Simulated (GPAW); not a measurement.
# Deformation density of monolayer SnSe₂

Monolayer SnSe₂, with a = 3.864 Å in the plane. Plotted is the density by PBE in GPAW (a 600 eV cutoff and 8 × 8 × 1 k-points) minus the superposed densities of free spherical atoms, in a plane that holds the shortest Sn–Se distance. The geometry is the one relaxed with PBE. Green marks more electrons than in the free atoms, pink fewer; grey discs hide the 0.65 Å about each nucleus in or near the plane.

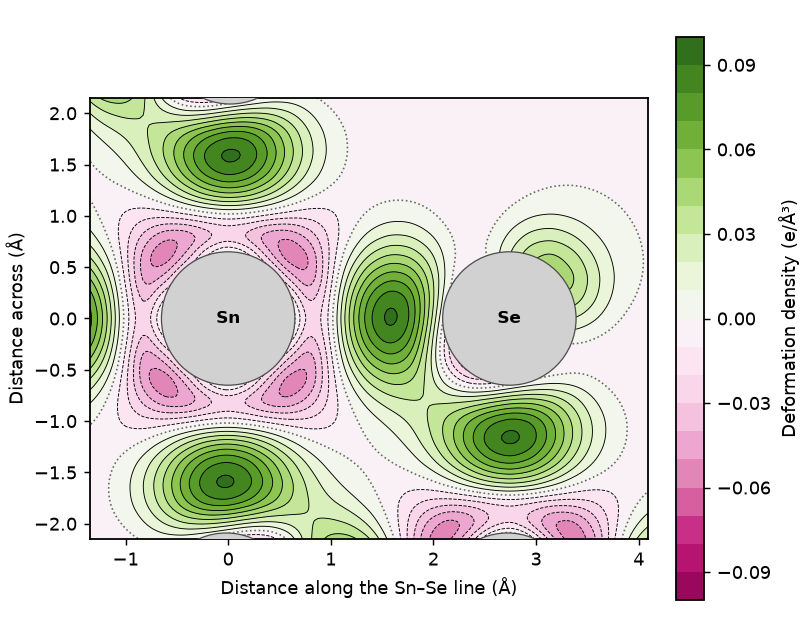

Sn and Se are 2.74 Å apart. Along the line between them the deformation density peaks 1.15 Å from Se, at 0.098 e/Å³; halfway it is 0.081 e/Å³. Such a ridge between two nuclei is what a covalent bond looks like: electrons are shared there. Counted over the region closer to an atom than to any other, the charges are Se −0.14 e and Sn +0.28 e (positive where electrons were lost). In the whole cell, more than half an ångström from the nuclei, the deformation density runs from −0.075 to 0.099 e/Å³.

Unless a measurement is named, the values are calculated.

Run time: 16 s on 4 MPI ranks of Arm Neoverse N1, shared host (GPAW, SCF and density, PBE, SnSe2, 3 atoms, k-mesh 8×8×1, cutoff 600 eV).
